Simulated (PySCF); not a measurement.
**C5H9P: density, localisation and related maps**

```yaml
atoms:
  - { symbol: C, position_ang: [2.6007, 0.5320, 0.1298] }
  - { symbol: C, position_ang: [1.4079, 0.4257, -0.4412] }
  - { symbol: C, position_ang: [0.1322, -0.1534, 0.1539] }
  - { symbol: C, position_ang: [-0.6826, -0.8195, -0.8387] }
  - { symbol: C, position_ang: [-2.0710, -0.3537, -0.5546] }
  - { symbol: P, position_ang: [-1.3396, 0.9100, 0.7538] }
  - { symbol: H, position_ang: [2.6653, 0.1311, 1.2258] }
  - { symbol: H, position_ang: [3.4798, 0.6548, -0.6089] }
  - { symbol: H, position_ang: [1.5071, 0.5629, -1.5694] }
  - { symbol: H, position_ang: [0.4936, -0.7238, 0.9820] }
  - { symbol: H, position_ang: [-0.5156, -0.1120, -1.6752] }
  - { symbol: H, position_ang: [-0.6069, -1.8862, -1.2441] }
  - { symbol: H, position_ang: [-2.5298, 0.3960, -1.4269] }
  - { symbol: H, position_ang: [-2.9595, -1.0786, -0.1369] }
  - { symbol: H, position_ang: [-0.9191, 1.9983, -0.2289] }
```

Geometry: GFN2-xTB, normal-mode sample at 1000 K.

The calculation used PySCF 2.14.0, PBE0/pcSseg-1, SCF density, gas phase, non-relativistic.

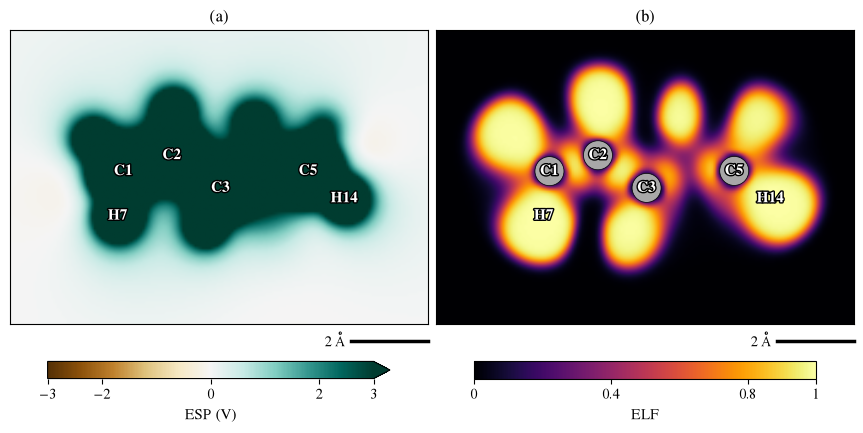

Figure 1. (a) electrostatic potential; (b) electron localisation function on the plane of atoms C1, C2 and C3. Grey discs cover the atomic cores in the ELF map.

> Read the bonding off the picture.

The section cuts through C and H sites. C–C (1.33 Å): the ELF peaks at about 0.95 between the atoms: a multiple bond. The potential has no marked negative region in this plane.

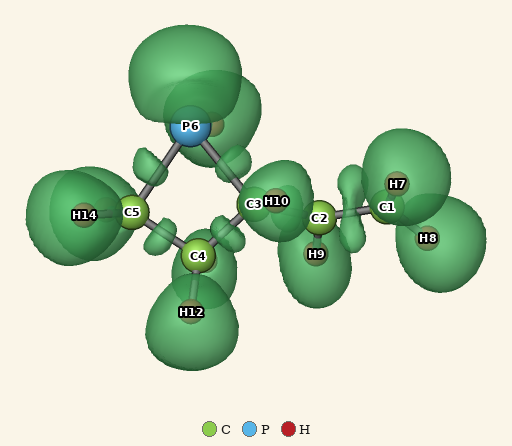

Figure 2. Isosurface of the electron localisation function at 0.85 (green), seen at a tilt. Only the valence region is drawn (cores and ρ < 0.01 e/Å³ removed).

> Describe the localisation domains.

The ELF exceeds this value in four regions between bonded C–C atoms (shared pairs), two regions between bonded C–P atoms (shared pairs), nine regions around hydrogen nuclei and one lobe on P, pointing away from the bonds (lone pairs). Along the contacts the grid gives the following. C–P (1.91 Å): the ELF peaks at about 0.95 between the atoms (a covalent bond).

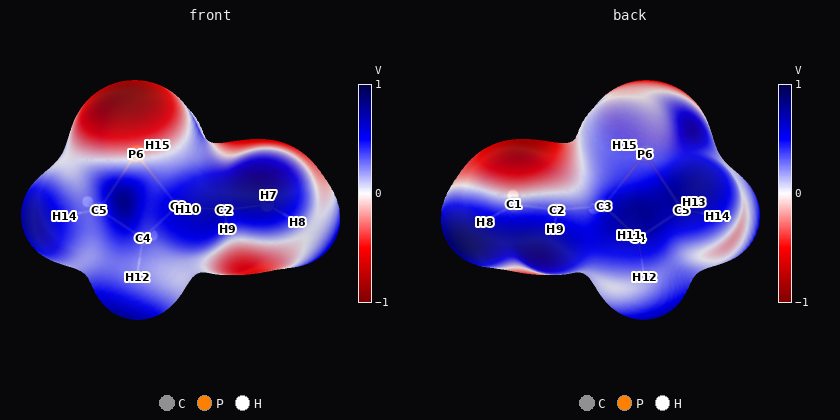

Figure 3. The electrostatic potential painted on the density surface at 0.002 e/bohr³, seen from the front and from behind; the colour scale runs from red (negative) to blue (positive).

> Describe the electrostatic potential map.

The most negative region (about −1.0 V) lies over P6, the most positive (about +0.9 V) over H8.

> How polar is the molecule by this calculation?

Its dipole moment is 1.43 D.

Timing: the PBE0/pcSseg-1 NMR shielding run behind this (15 atoms in its input) took 22 s of wall time on one thread of Arm Neoverse V1, with a peak memory of 0.72 GiB. The host was shared with other jobs, which can slow a run.
